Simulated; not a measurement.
Ge

```xyz
4
Lattice="4.0008 0.0000 0.0000 0.0000 4.0008 0.0000 0.0000 0.0000 5.6867" Properties=species:S:1:pos:R:3 pbc="T T T"
Ge    0.0000    2.0004    1.4217
Ge    2.0004    2.0004    2.8434
Ge    2.0004    0.0000    4.2650
Ge    0.0000    0.0000    0.0000
```

Space group I4₁/amd; a generated structure, not necessarily the stable one.

Computed with DFT r2SCAN, scalar-relativistic, plane waves, PAW.

Core electrons are frozen (PAW), and the valence fields are smoothed inside the atomic spheres.

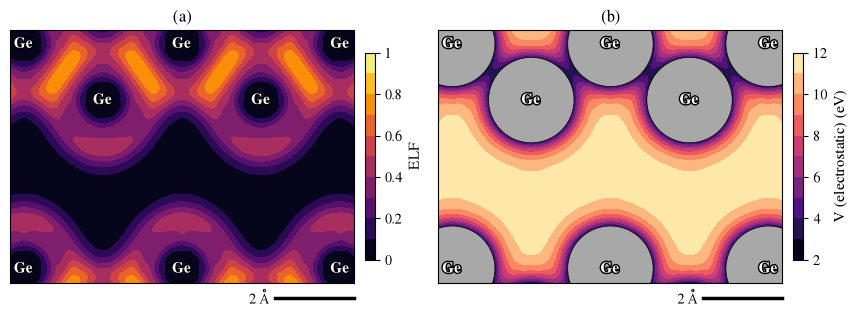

Figure 1. (a) ELF; (b) electrostatic potential (local pseudopotential plus Hartree) felt by an electron on the (100) plane of the conventional cell. Grey discs cover the atomic cores in the potential map.

Describe what can be read from this map.

Answer.
- The plane passes through Ge nuclei.
- Ge–Ge (2.45 Å): the ELF peaks at about 0.80 between the atoms (localised, covalent bonding).
- Outside the cores the potential energy rises away from the atoms and is highest about 2.4 Å from the nearest atoms; its zero is arbitrary.

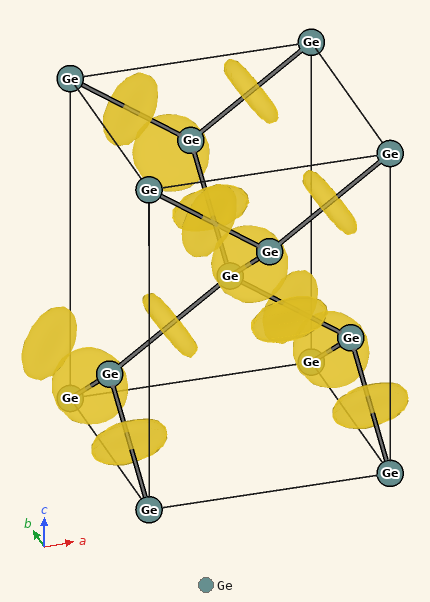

Figure 2. Isosurface of the ELF at 0.7 (yellow), seen at an oblique angle. Only the valence region is drawn (cores and ρ < 0.01 e/Å³ removed). Sticks mark near contacts.

Identify the bonds, lone pairs and shells in this picture.

Answer. The ELF exceeds this value in eight regions between bonded Ge–Ge atoms (shared pairs), counted in one cell of 4 atoms. Any copies at cell faces, edges or corners count once.

Does the calculation give a band gap?

Answer. It is gapped, with a Kohn–Sham gap of 0.38 eV on the k-point mesh (the band edges may lie off the mesh, which would make the gap smaller).

Timing: the r2SCAN single point behind this (4 atoms in its input) took 7.5 s of wall time on 4 threads of Intel Xeon Platinum 8259CL (Skylake/Cascade Lake), with a peak memory of 0.69 GiB. Command: `dft run input.yaml --threads 4 --pin off --max-ram 11264MiB --backend cpu --events-out ev --progress --plain --runs-dir out`. The host was shared with other jobs. The program was a development build.
